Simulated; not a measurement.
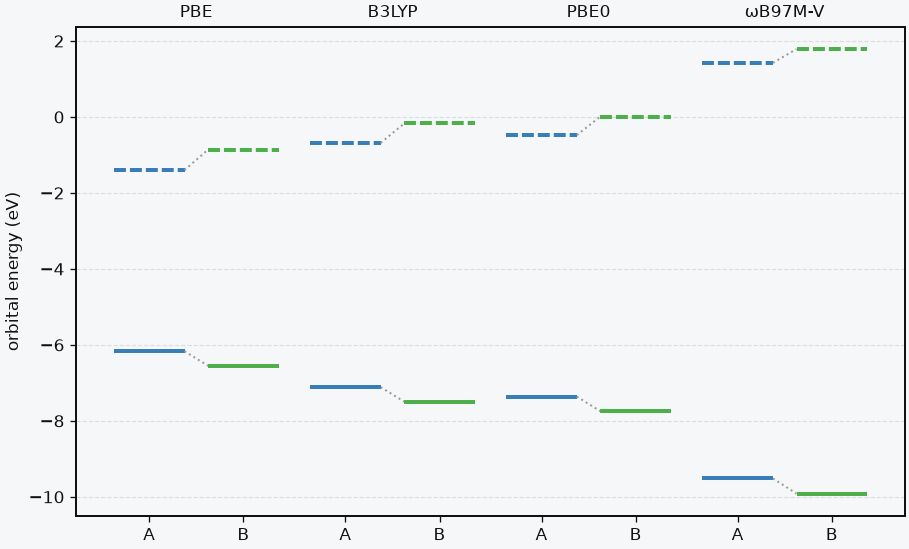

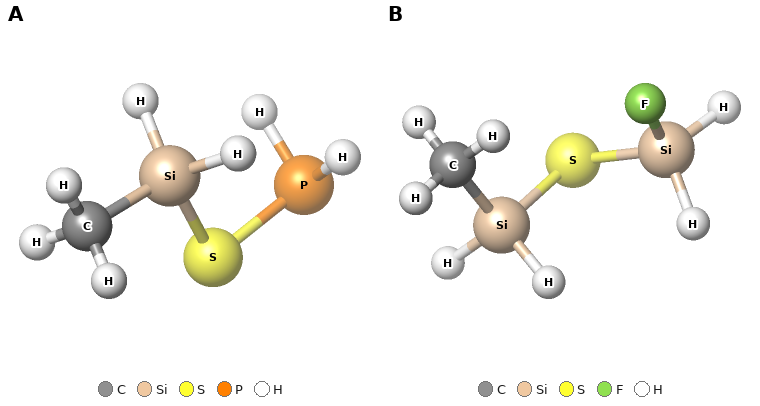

One change: A, CH₇PSSi (SMILES C[SiH2]SP), becomes B, CH₇FSSi₂ (SMILES C[SiH2]S[SiH2]F). PH₂ on S is replaced by SiH₂F (bound through Si). HOMO (solid) and LUMO (dashed) computed in def2-TZVPP at PBE0-D4/def2-TZVP geometries, both minima by their frequencies, gas phase. Empty levels above zero depend strongly on the basis.

Question: What does the change do to HOMO and LUMO?

Answer: PBE: the HOMO falls by 0.39 eV, the LUMO rises by 0.54 eV, and the separation goes from 4.77 to 5.69 eV. B3LYP: the HOMO falls by 0.38 eV, the LUMO rises by 0.51 eV, and the separation goes from 6.43 to 7.32 eV. PBE0: the HOMO falls by 0.39 eV, the LUMO rises by 0.49 eV, and the separation goes from 6.88 to 7.76 eV. ωB97M-V: the HOMO falls by 0.40 eV, the LUMO rises by 0.36 eV, and the separation goes from 10.94 to 11.70 eV.

Question: Do the functionals agree on the effect?

Answer: They agree on the direction for both levels; the HOMO shift lies between −0.40 and −0.38 eV and the LUMO shift between 0.36 and 0.54 eV, while the separations themselves differ by up to 6.2 eV between functionals.

Caveats: one conformer of each flexible molecule.
